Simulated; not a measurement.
# Stretching a chain: linear V chain

Runs of a linear V chain, by PBE; each point is a run of its own.

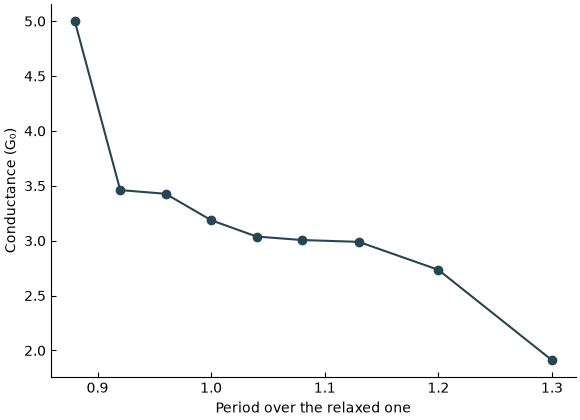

At the relaxed period the conductance is 3.19 G₀; squeezed to 0.88 of it the chain has 5.00 and drawn out to 1.30 it has 1.91. The sizes of the chain's magnetic moments add up to 2.1 μB a cell at 0.88 and 4.0 at 1.3. They change most between 0.88 and 0.92, from 2.1 to 4.1 μB, where the conductance goes from 5.00 to 3.46 G₀; runs started from other moments may change elsewhere. The atoms stay evenly spaced along the axis here, where a real chain might bend, pair up or break. The values count the open channels of a perfect chain, without contacts. Thermal smearing or an odd number of channels over both spins keeps some of them from being whole numbers.

```
Period over the relaxed one  Conductance (G₀)
                       0.88              5.00
                       0.92              3.46
                       0.96              3.43
                          1              3.19
                       1.04              3.04
                       1.08              3.01
                       1.13              2.99
                        1.2              2.73
                        1.3              1.91
```

Unless a measurement is named, the values are calculated.

Wall times in the study that this comes from, which may hold more runs than are used here (SCF and transmission, PBE, spin-polarised, V, 1 atom, cutoff 420 eV), all on 4 threads of Arm Neoverse V1, shared host:

| k-mesh | wall time |
| --- | --- |
| 1×1×35 | 18 s |
| 1×1×34 | 22 s |
| 1×1×32 | 27 s |
| 1×1×31 | 26 s |
| 1×1×30 | 27 s |
| 1×1×29 | 16 s |
| 1×1×27 | 17 s |
| 1×1×26 | 21 s |
| 1×1×24 | 54 s |
